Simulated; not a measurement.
Run report: AcClO, GW calculation

The run: GW calculation of AcClO (P4/nmm, 6 atoms in the cell). Method and program: G0W0 on DFT PBE, scalar-relativistic, plane waves, PAW, no spin polarisation.

It belongs to a series of runs on one base structure; here: G0W0 on PBE, bands and screening to 140 eV.

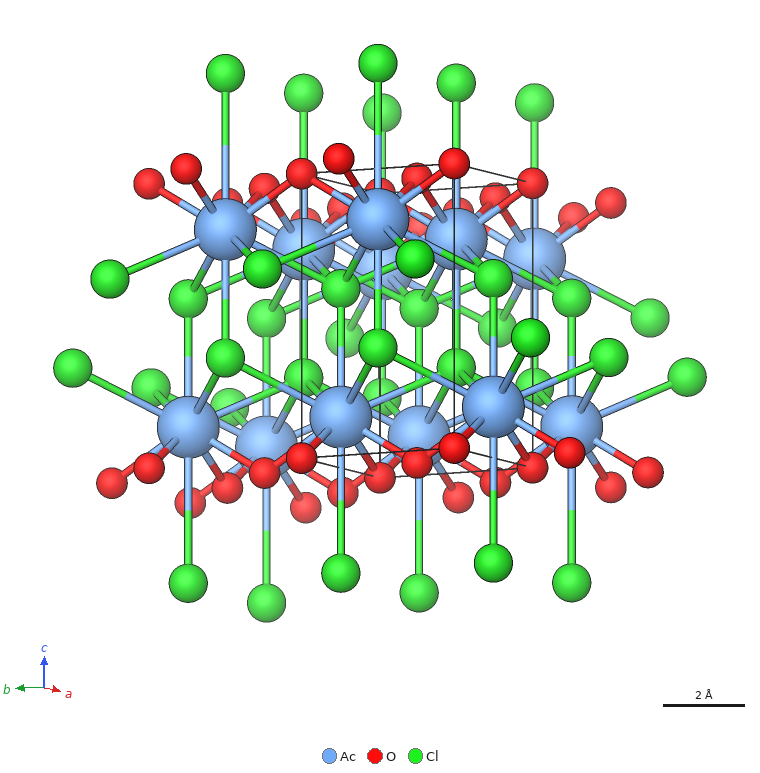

**Figure 1.** The structure (ball-and-stick view of the cell of the calculation, repeated 2 × 2 × 1, seen at an oblique angle; bonded neighbours outside the cell are drawn too).

The input
```yaml
crystal:
  lattice:
    - [4.2442141994, 0.0, 0.0]
    - [0.0, 4.2442141994, 0.0]
    - [0.0, 0.0, 7.0993330163]
  atoms:
    - { symbol: Ac, position: [0.5, 0.0, 0.1789298508] }
    - { symbol: Ac, position: [0.0, 0.5, 0.8210701492] }
    - { symbol: O, position: [0.0, 0.0, 0.0] }
    - { symbol: O, position: [0.5, 0.5, 0.0] }
    - { symbol: Cl, position: [0.5, 0.0, 0.6302849936] }
    - { symbol: Cl, position: [0.0, 0.5, 0.3697150064] }
basis:
  ecutwfc: 600
  ecutrho_ratio: 5
kpoints:
  mp_grid: { grid: [4, 4, 2] }
hamiltonian:
  xc: pbe
scf:
  occupations: { method: fixed }
output: {}
gw:
  n_empty_bands: 481
  ecut_chi: 140.0
  qp_bands: [v2, c2]
  qp_kpoints: band_edges
  screening: { model: contour_deformation }
```

Command:
```bash
dft run input.yaml --threads 8 --pin off --max-ram 12288MiB --backend cpu --events-out ev --progress --plain --runs-dir out
```

Output
```
Engine: dft, aarch64-unknown-linux-gnu
Pseudopotentials: kind: paw
Pseudopotential: Ac, paw, valence charge 21, recommended cutoff 590 eV (normal), Ac.paw
Pseudopotential: O, paw, valence charge 6, recommended cutoff 420 eV (normal), O.paw
Pseudopotential: Cl, paw, valence charge 7, recommended cutoff 420 eV (normal), Cl.paw
Functional definition: PBE
  parameter kappa = 0.804
  parameter beta = 0.06672455060314922
  exchange = pbe_x(kappa = kappa, mu = beta*pi^2/3)
  correlation = pbe_c(beta = beta)
Crystal: 6 atoms, lattice volume = 127.883 Å³
Basis set: ecut = 600 eV, 4273 PW (Γ)
Bands: 41, of which v1, the nominal top of the filled ones, is band 34 counted from 1 (33 counted from 0)
Symmetry: 16 space group operations
Space group: P4/nmm (ITA 129), of the structure as read, at distance tolerance 5.0e-5 Å
k-points: 12 of 32
Non-local potential: Ac, projectors of the file, l = 0: 3, l = 1: 3, l = 2: 3, l = 3: 3
Non-local potential: O, projectors of the file, l = 0: 2, l = 1: 2, l = 2: 1
Non-local potential: Cl, projectors of the file, l = 0: 2, l = 1: 2, l = 2: 2
PAW form: soft (Blöchl's): semilocal exchange-correlation on the pseudo side does not see the compensation charge
PAW one-centre angular grid: Ac, 590 points (default); XC on 64 Gauss nodes
PAW one-centre angular grid: O, 110 points (default); XC on 64 Gauss nodes
PAW one-centre angular grid: Cl, 110 points (default); XC on 64 Gauss nodes
Initial density: superposition of atomic densities (chi_scale 0.1, normalization cell, long waves kept (reshape's long-wave potential 0.04 eV rms))
Initial wavefunctions: pseudopotential atomic-orbital guess
Functional: x = pbe(κ = 0.804, μ = 0.2195149727645171), c = pbe(β = 0.06672455060314922)
SCF iter   1: F=—  HF=-35381.713380 eV  |F-HF|=—  |Δ(HF+E_count)|=         —  Δρ=6.60e-2  dr2=1.49e1  ethr=3.10e-3  ⟨swp⟩=9.9  Hψ=2082  notcnv=0  defer=49
preconditioner: auto → Resta (q_TF=auto, 2.456 Å⁻¹)  ε∞=4.0  [insulator: Δε(μ)=2.519 eV  Ē_g=12.501 eV  n_scr=36 (ndim 8)  ℏωp=21.8 eV  f_vac=0.000  ε∞_Penn≈4.0]
SCF iter   2: F=—  HF=-35377.854950 eV  |F-HF|=—  |Δ(HF+E_count)|=    3.86e0  Δρ=2.60e-2  dr2=2.34e0  ethr=3.10e-3  ⟨swp⟩=6.5  Hψ=1228  notcnv=0  defer=53
SCF iter   3: F=—  HF=-35377.070310 eV  |F-HF|=—  |Δ(HF+E_count)|=   7.85e-1  Δρ=1.14e-2  dr2=3.31e-1  ethr=3.10e-3  ⟨swp⟩=5.0  Hψ=991  notcnv=0  defer=49
SCF iter   4: F=—  HF=-35376.982816 eV  |F-HF|=—  |Δ(HF+E_count)|=   8.75e-2  Δρ=6.01e-3  dr2=4.33e-2  ethr=4.87e-4  ⟨swp⟩=4.7  Hψ=910  notcnv=0  defer=59
SCF iter   5: F=—  HF=-35376.979786 eV  |F-HF|=—  |Δ(HF+E_count)|=   3.03e-3  Δρ=3.02e-3  dr2=9.71e-3  ethr=6.36e-5  ⟨swp⟩=3.3  Hψ=880  notcnv=0  defer=60
SCF iter   6: F=—  HF=-35376.980565 eV  |F-HF|=—  |Δ(HF+E_count)|=   7.79e-4  Δρ=8.58e-4  dr2=8.90e-4  ethr=1.43e-5  ⟨swp⟩=3.2  Hψ=665  notcnv=0  defer=60
SCF iter   7: F=—  HF=-35376.980987 eV  |F-HF|=—  |Δ(HF+E_count)|=   4.22e-4  Δρ=1.54e-4  dr2=3.72e-5  ethr=1.31e-6  ⟨swp⟩=2.8  Hψ=787  notcnv=0  defer=60
SCF iter   8: F=—  HF=-35376.981035 eV  |F-HF|=—  |Δ(HF+E_count)|=   4.81e-5  Δρ=3.88e-5  dr2=2.11e-6  ethr=5.47e-8  ⟨swp⟩=2.0  Hψ=895  notcnv=0  defer=59
SCF iter   9: F=-35376.981038 eV  HF=-35376.981038 eV  |F-HF|=6.08e-8  |Δ(HF+E_count)|=   3.19e-6  Δρ=7.56e-6  dr2=8.25e-8  ethr=1.47e-10  ⟨swp⟩=17.2  Hψ=3425  notcnv=0
SCF 1 converged in 9 iterations: F = -35376.981038 eV  dr2 = 8.25e-8
  greatest PAW one-centre occupation: 0.994 electrons in one spin orbital (limit 2), on the Ac atom at site 1 (counted from 0), in its partial waves of l = 2
```

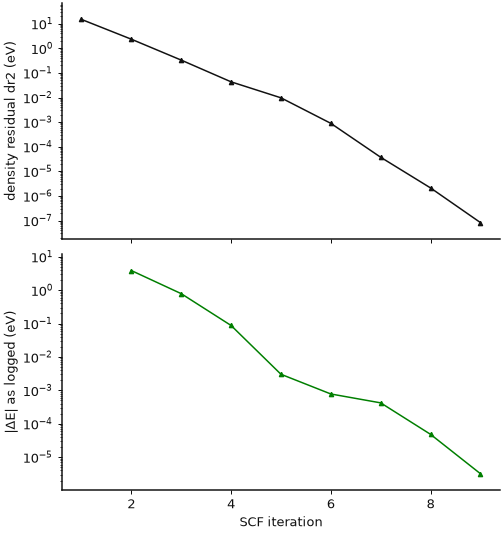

**Figure 2.** Convergence of the self-consistent field: density residual dr2 and size of the energy change against the SCF iteration. The residual falls at every step.

```
NSCF: frozen V_eff on 12 k-points
G₀W₀ screening: q 1/12
G₀W₀ screening: q 2/12 (q-point 3)
G₀W₀ screening: q 3/12 (q-point 4)
G₀W₀ screening: q 4/12 (q-point 7)
G₀W₀ screening: q 5/12 (q-point 8)
G₀W₀ screening: q 6/12 (q-point 9)
G₀W₀ screening: q 7/12 (q-point 10)
G₀W₀ screening: q 8/12 (q-point 5)
G₀W₀ screening: q 9/12 (q-point 6)
G₀W₀ screening: q 10/12 (q-point 2)
G₀W₀ screening: q 11/12
G₀W₀ screening: q 12/12
G₀W₀ self-energy: k 1/12
G₀W₀ self-energy: k 2/12
G₀W₀ self-energy: k 3/12
G₀W₀ self-energy: k 4/12
G₀W₀ self-energy: k 5/12
G₀W₀ self-energy: k 6/12
G₀W₀ self-energy: k 7/12
G₀W₀ self-energy: k 8/12
G₀W₀ self-energy: k 9/12
G₀W₀ self-energy: k 10/12
G₀W₀ self-energy: k 11/12
G₀W₀ self-energy: k 12/12
SCF converged after 9 iterations
Free energy (F): -35376.981038 eV
Harris-Foulkes:  -35376.981038 eV  (|F-HF|=6.08e-8)
Internal energy: -35376.981038 eV  (E = F + TS)
E sigma→0 (E₀):  -35376.981038 eV
Fermi energy:    9.181537 eV
--- Per-component energies (eV) ---
  E_band       = -1217.839158
  E_kinetic    = 1473.686898
  E_local      = -8448.989304  (includes V_loc(G=0)·N_el)
  E_nonlocal   = 1415.669425
  E_hartree    = 3082.687969
  E_xc         = -1603.145691
  E_vxc        = -884.513031  (∫ρ·V_xc dr)
  E_paw        = -24936.691244  (= ΣΔE_a)
  E_vpaw       = -939.070066  (= ΣTr[D̂ρ^β])
  E_aug_tail   = 0.001667  (compensation charges beyond the density's cutoff)
  E_ewald      = -6360.200757
  E_smearing   = -0.000000  (= −TS)
  E_closure    = -0.000000  (closes the sum)
  Σ components = -35376.981038   (vs F -35376.981038, Δ=0.00e0)
--- Band table (eV; the first three rows and the last of 12) ---
  k-point 0: bands = ["-61.9088", "-61.9087", "-61.8977", "-61.8977", "-61.8974", "-61.8974", "-61.8959", "-61.8957", "-61.8881", "-61.8880", "-22.8693", "-22.7531", "-7.1190", "-6.1201", "-4.8522", "-4.2278", "-2.9381", "-2.9381", "-2.4504", "-2.3922", "-2.3922", "-1.2971", "6.4818", "6.7356", "6.8819", "6.8819", "7.4179", "7.7229", "7.7229", "8.0432", "8.0432", "8.6390", "9.1357", "9.1357", "13.5326", "14.1725", "14.9988", "15.3352", "15.5093", "16.5421", "16.5793"]
  k-point 1: bands = ["-61.9088", "-61.9087", "-61.8977", "-61.8977", "-61.8974", "-61.8974", "-61.8959", "-61.8957", "-61.8881", "-61.8880", "-22.8678", "-22.7545", "-7.1137", "-6.1200", "-4.9531", "-4.1975", "-2.9252", "-2.9252", "-2.4082", "-2.4082", "-2.0898", "-1.5611", "5.9068", "6.8768", "6.8768", "7.4045", "7.4054", "7.7146", "7.7146", "8.1472", "8.1472", "8.1821", "9.0523", "9.0523", "14.3465", "14.4410", "15.1970", "15.4613", "15.4966", "16.1576", "16.5108"]
  k-point 2: bands = ["-61.9088", "-61.9087", "-61.8977", "-61.8976", "-61.8975", "-61.8975", "-61.8959", "-61.8958", "-61.8880", "-61.8879", "-22.8405", "-22.7580", "-7.1610", "-6.5672", "-4.8433", "-4.3623", "-2.8287", "-2.5893", "-2.4377", "-2.2676", "-2.2349", "-1.4747", "6.2363", "6.8096", "7.0502", "7.3796", "7.4410", "7.4707", "7.8983", "7.9063", "8.0108", "8.4785", "8.7953", "8.8523", "14.5152", "15.1191", "15.1492", "15.5241", "15.8064", "15.9033", "16.1352"]
  k-point 11: bands = ["-61.9087", "-61.9087", "-61.8977", "-61.8977", "-61.8974", "-61.8974", "-61.8959", "-61.8959", "-61.8879", "-61.8879", "-22.7635", "-22.7635", "-7.3492", "-7.3492", "-4.4688", "-4.4688", "-2.8421", "-2.8421", "-2.7262", "-2.7262", "-1.1791", "-1.1791", "6.2556", "6.2556", "6.3408", "6.3408", "7.8488", "7.8488", "8.5578", "8.5578", "8.6243", "8.6243", "8.9924", "8.9924", "15.7544", "15.7544", "15.8739", "15.8739", "16.7987", "16.7987", "17.0254"]
--- G₀W₀: contour deformation, 6 samples at zero and on the imaginary axis and 1 off it, 32 q-points, 481 empty bands' worth ---
  eigenvalues of the whole cell's RPA ε∞ on this k-mesh (on a slab, of 1 + 4πα/V) = 3.7244, 3.8720, 3.8720; static W/v taken at q = 0 is 0.262221
  bands read: the sum over 515 bands ends inside a degenerate multiplet in 6 slots, whose members it reads at an even weight; the widest, k=4: bands 515 to 516 (counted from 1) at 1/2 each
  gw.qp_kpoints: band_edges: 12 of 12 stored k-points solved, in 1 pass; an edge of the gap read off the rows below is read off those points alone
    ik  band        ε_KS         Σx   Σc(E_QP)       V_xc       Z   E_QP_lin       E_QP  E_QP is
     0    33      9.1357   -24.4772     3.8980   -19.6843  0.7689     8.2319     8.2408  root
     0    34      9.1357   -24.4772     3.8980   -19.6843  0.7689     8.2319     8.2408  root
     0    35     13.5326    -5.8121    -4.0326   -10.4609  0.8409    14.1515    14.1488  root
     0    36     14.1725    -7.0759    -4.0629   -11.6976  0.8406    14.7335    14.7313  root
     1    33      9.0523   -24.7813     4.1248   -19.8125  0.7649     8.2001     8.2083  root
     1    34      9.0523   -24.7813     4.1248   -19.8125  0.7649     8.2001     8.2083  root
     1    35     14.3465    -6.6391    -4.3707   -11.8006  0.8339    15.1425    15.1374  root
     1    36     14.4410    -7.0117    -4.1064   -12.0174  0.8300    15.3466    15.3402  root
     2    33      8.7953   -23.9463     3.8866   -19.1207  0.7687     7.8461     7.8563  root
     2    34      8.8523   -24.6299     4.1799   -19.6282  0.7628     8.0225     8.0305  root
     2    35     14.5152    -6.7681    -4.2420   -11.8069  0.8329    15.3171    15.3120  root
     2    36     15.1191    -6.9627    -4.3025   -12.0087  0.8321    15.8672    15.8626  root
     3    33      8.7954   -24.2885     4.0371   -19.3481  0.7662     7.8825     7.8921  root
     3    34      9.1732   -24.7726     3.9568   -19.9571  0.7681     8.3064     8.3145  root
     3    35     14.7471    -6.5115    -4.2523   -11.5368  0.8342    15.5248    15.5200  root
     3    36     15.0083    -7.3232    -4.3885   -12.5794  0.8292    15.8825    15.8761  root
     4    33      8.7286   -24.1804     4.0132   -19.2595  0.7659     7.8110     7.8208  root
     4    34      8.7286   -24.1804     4.0132   -19.2595  0.7659     7.8110     7.8208  root
     4    35     14.8524    -6.9545    -4.1199   -11.7367  0.8334    15.5182    15.5148  root
     4    36     14.8524    -6.9545    -4.1199   -11.7367  0.8334    15.5182    15.5148  root
     5    33      8.6931   -24.3401     4.0877   -19.3632  0.7644     7.7943     7.8038  root
     5    34      8.6931   -24.3401     4.0877   -19.3632  0.7644     7.7943     7.8038  root
     5    35     14.9336    -6.8801    -4.1608   -11.7011  0.8335    15.5973    15.5939  root
     5    36     14.9336    -6.8801    -4.1608   -11.7011  0.8335    15.5973    15.5939  root
     6    33      8.5620   -23.4152     3.8684   -18.5539  0.7681     7.5573     7.5691  root
     6    34      9.1815   -25.0555     4.1243   -20.1169  0.7649     8.3598     8.3672  root
     6    35     15.1065    -8.1228    -4.2131   -13.0864  0.8268    15.8614    15.8570  root
     6    36     15.2808    -8.0157    -4.2449   -13.0186  0.8276    16.0433    16.0387  root
     7    33      8.8786   -23.8760     3.6668   -19.2303  0.7734     7.8892     7.8997  root
     7    34      9.1762   -25.1719     4.1953   -20.1803  0.7637     8.3727     8.3799  root
     7    35     15.2751    -7.1146    -4.3712   -12.2146  0.8316    16.0082    16.0039  root
     7    36     15.4506    -7.1096    -4.3380   -12.1561  0.8324    16.1632    16.1591  root
     8    33      8.8706   -24.6544     4.1837   -19.6272  0.7629     8.0185     8.0270  root
     8    34      8.8706   -24.6544     4.1837   -19.6272  0.7629     8.0185     8.0270  root
     8    35     15.0917    -7.7957    -4.2362   -12.7260  0.8291    15.7896    15.7858  root
     8    36     15.0917    -7.7957    -4.2362   -12.7260  0.8291    15.7896    15.7858  root
     9    33      8.8854   -24.5622     4.0979   -19.5997  0.7648     8.0120     8.0208  root
     9    34      8.8854   -24.5622     4.0979   -19.5997  0.7648     8.0120     8.0208  root
     9    35     15.4024    -7.6320    -4.4168   -12.8682  0.8280    16.2275    16.2218  root
     9    36     15.4024    -7.6320    -4.4168   -12.8682  0.8280    16.2275    16.2218  root
    10    33      9.0029   -24.8583     4.1537   -19.8715  0.7638     8.1618     8.1699  root
    10    34      9.0029   -24.8583     4.1537   -19.8715  0.7638     8.1618     8.1699  root
    10    35     15.2405    -8.8194    -4.2204   -13.8434  0.8225    16.0493    16.0441  root
    10    36     15.2405    -8.8194    -4.2204   -13.8434  0.8225    16.0493    16.0441  root
    11    33      8.9924   -24.8383     4.1292   -19.8676  0.7648     8.1426     8.1508  root
    11    34      8.9924   -24.8383     4.1292   -19.8676  0.7648     8.1426     8.1508  root
    11    35     15.7544    -8.4237    -4.7345   -14.1837  0.8245    16.7896    16.7800  root
    11    36     15.7544    -8.4237    -4.7345   -14.1837  0.8245    16.7896    16.7800  root
```

Results in brief

```tsv
quantity	value
outcome	converged
space group (tolerance 0.01 Å)	P4/nmm (129)
electrons treated	68
free energy	−35376.9810 eV
quasiparticle gap	5.77 eV
Fermi energy	9.182 eV
gap on the k-point mesh	4.35 eV
hardware	8 threads of Arm Neoverse V1, 24 GiB of memory available, shared host
wall time	2.7 min (CPU time 20 min)
peak memory	4.5 GiB
```

Remarks

Spin–orbit coupling is left out, which matters for Ac.
